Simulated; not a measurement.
H5NSi···H2O

```xyz
10

Si    0.4318   -0.3382   -0.3903
O    -0.5602   -0.1671    2.6137
H    -1.3904   -0.6521    2.4497
H     0.9577   -0.4840   -1.8017
H     0.7204    1.0555    0.0714
H    -1.0371   -0.6426   -0.4334
N     1.1776   -1.4609    0.7643
H     1.0750   -2.4596    0.5514
H     2.1651   -1.2796    0.9777
H     0.1090   -0.7728    2.2064
```

Theory: RKS PBE-D4/def2-SVP.

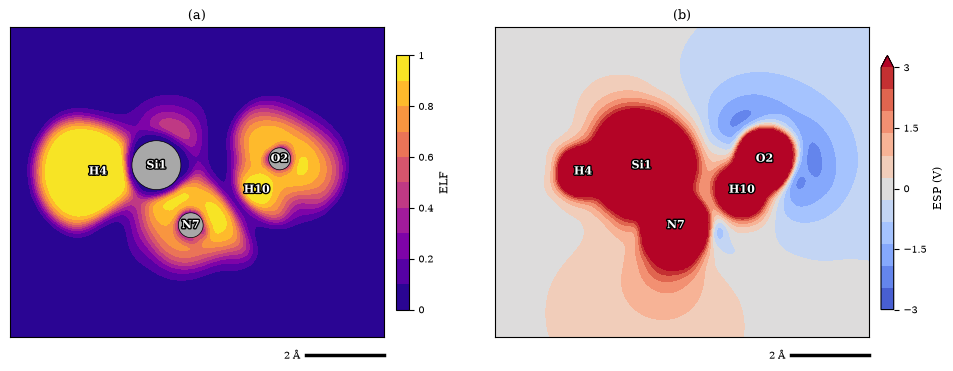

Figure 1. (a) ELF; (b) electrostatic potential on the plane of atoms H4, Si1 and N7. Grey discs cover the atomic cores in the ELF map.

**Describe what can be read from this map.**

The plane passes through Si, O, H and N nuclei. N7···H10 (1.92 Å): the ELF dips to about 0.15 between them (a closed-shell contact with the geometry of a hydrogen bond). Si–N (1.77 Å): the ELF peaks at about 0.90 between the atoms: a polar covalent bond. O–H (0.99 Å): the ELF climbs to about 1 towards the hydrogen, as it does in any bond to H (a covalent bond by its length). Si–H (1.51 Å): the ELF climbs to about 1 towards the hydrogen. The ELF also peaks beside O2, away from the bonds: lone-pair regions. Outside the dense part of the complex the potential is most negative (−2.1 V) near O2.

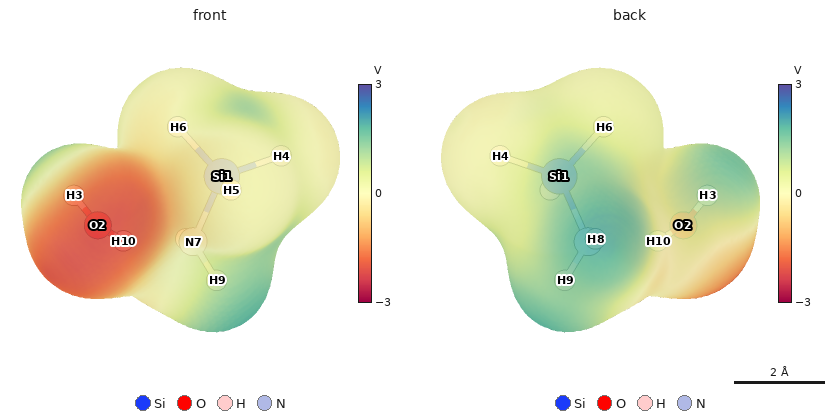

Figure 2. The electrostatic potential painted on the density surface at 0.002 e/bohr³, seen from the front and from behind; the colour scale runs from red (negative) to blue (positive).

**Describe the electrostatic potential map.**

The most negative region (about −2.2 V) lies over O2, the most positive (about +1.9 V) over H8. O2 is a likely acceptor of a hydrogen bond.

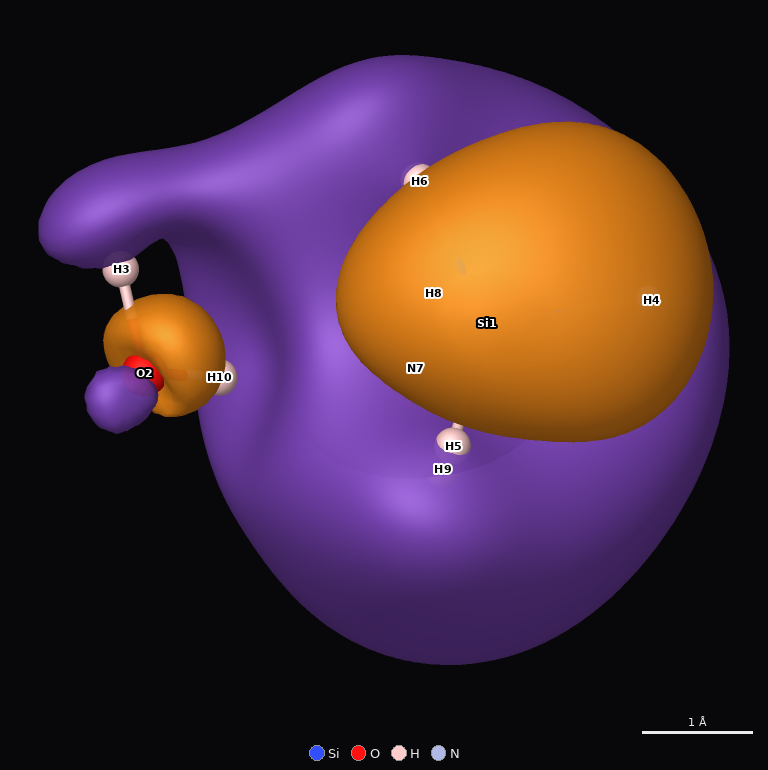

Figure 3. The LUMO at ±0.05 Å⁻³ᐟ² (orange and purple are the two phases), seen from one side.

**Describe this orbital and give its energy.**

By Hirshfeld shares it lies mainly on Si1 (about 40 %), N7 (about 15 %), H8 (about 10 %) and H9 (about 10 %). Its energy is −0.33 eV.

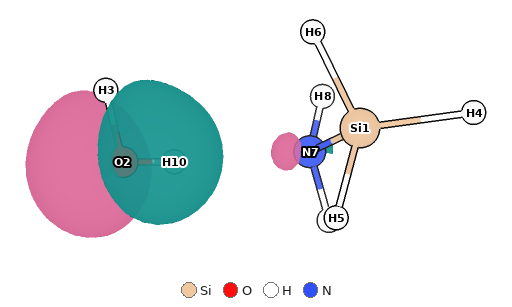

Figure 4. The HOMO at ±0.15 Å⁻³ᐟ² (teal and pink are the two phases), seen from one side.

**Where does this orbital lie, and at what energy?**

By Hirshfeld shares it lies mainly on O2 (about 85 %); largely a lone pair of O2. Its energy is −5.74 eV.

The PBE-D4/def2-SVP relaxation behind this (10 atoms in its input) took 38 s (wall time) on one thread of Arm Neoverse N1, with a peak memory of 0.12 GiB. Command: `dft run input.yaml --threads 1 --pin off --max-ram 2048MiB --backend cpu --events-out ev --progress --plain --runs-dir out`. The host was shared, so the time is rough. The program was a development build.
